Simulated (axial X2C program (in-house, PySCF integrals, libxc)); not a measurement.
## Relativistic diatomic calculation for BiFe

System: BiFe, single determinant with Ω = 7/2.
Method: HF, two-component X2C with atomic mean-field Coulomb and Gaunt terms, Bi dyall-cv3z, Fe dyall-cv3z (cores contracted) (axial X2C program (in-house, PySCF integrals, libxc)).

**Input**
```
{"zs": [83, 26], "q": 0, "bas": ["dyall-cv3z", "dyall-cv3z"], "levels": ["PBE0", "HF", "r2SCAN"], "cc": true, "r0": 2.67, "thr": -1.0, "nmax": 90, "npts": 10, "nst": 2, "ntry": 6}
```

The line is the task of a batch: nuclear charges, charge, bases, the levels to run, a first guess of the distance and further settings. This report covers HF with spin-orbit coupling. The log is that of the reference distance 2.703 Å.

Hardware: 1 CPU thread, shared host.

The run was one of a batch that the task file lists, launched with:
```bash
python <driver script> task.json out
```

**The program's output**
```
two-component X2C + atomic mean field  HF
basis functions 263  fitting functions 1456  grid points 5803
iter        total energy     max residual
   1     -22807.906076348     8.47e-01
   2     -22807.965534702     1.22e-02
   3     -22807.971870549     6.79e-03
   4     -22807.973994960     6.08e-03
   5     -22807.976181639     5.08e-03
   6     -22807.978663104     3.59e-03
   7     -22807.980311086     1.83e-03
   8     -22807.980732618     9.22e-04
   9     -22807.980844163     7.96e-04
  10     -22807.980917921     2.93e-04
  11     -22807.980932810     2.24e-04
  12     -22807.980940783     1.57e-04
  13     -22807.980943687     1.09e-04
  14     -22807.980944523     7.31e-05
  15     -22807.980944710     5.35e-05
  16     -22807.980944803     4.00e-05
  17     -22807.980944857     2.83e-05
  18     -22807.980944898     1.51e-05
  19     -22807.980944911     8.21e-06
  20     -22807.980944916     4.38e-06
  21     -22807.980944918     1.86e-06
converged
one-electron -32024.93991421  Coulomb 9268.62898174  exact exchange -452.71440418  xc functional 0.00000000  nuclear repulsion 422.48036299  atomic mean-field constant -21.43597126
correlated 13  virtual 301  natural virtual 90  E(MP2) -0.250828667  MP2 remainder -0.026233608
iter   CCSD correlation   residual
   1     -0.236685811   1.23e-01
   2     -0.244547913   6.16e-02
   3     -0.246501493   3.54e-02
   4     -0.247520962   2.25e-02
   5     -0.248038124   1.23e-02
   6     -0.248193106   6.61e-03
   7     -0.248264979   3.28e-03
   8     -0.248306451   1.59e-03
   9     -0.248299835   8.61e-04
  10     -0.248305564   4.99e-04
  11     -0.248302652   2.30e-04
  12     -0.248304917   1.12e-04
  13     -0.248305272   5.26e-05
  14     -0.248305686   2.36e-05
  15     -0.248305890   1.10e-05
  16     -0.248305951   5.19e-06
  17     -0.248305981   2.45e-06
  18     -0.248305997   1.25e-06
(T) -0.008752773490436523  T1 0.0615  D1 0.1594  max T2 0.076
```

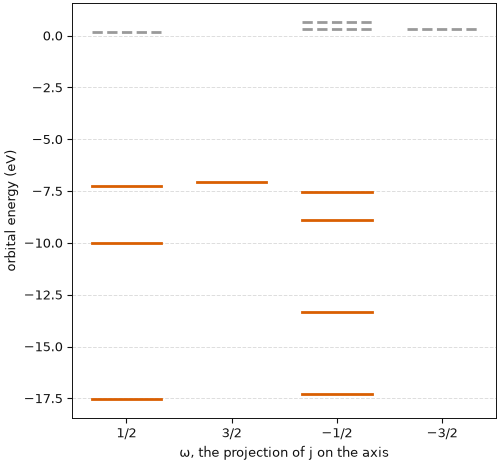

*Orbital energies near the frontier at 2.70 Å, filled (solid) and empty (dashed).*

The highest filled spinor (3/2; 86 % Bi p, 11 % Fe p) lies at −7.04 eV, the lowest empty one (1/2; 55 % Bi p, 40 % Fe p) at 0.16 eV.

**Outcome**

```tsv
quantity	value
outcome	not converged in a step after the SCF shown
wall time	8.4 s
```

**Diagnosis**

The SCF whose log is shown converged, but a later step did not. The run therefore gave no full result. Hartree–Fock lacks correlation, so it usually binds too weakly.
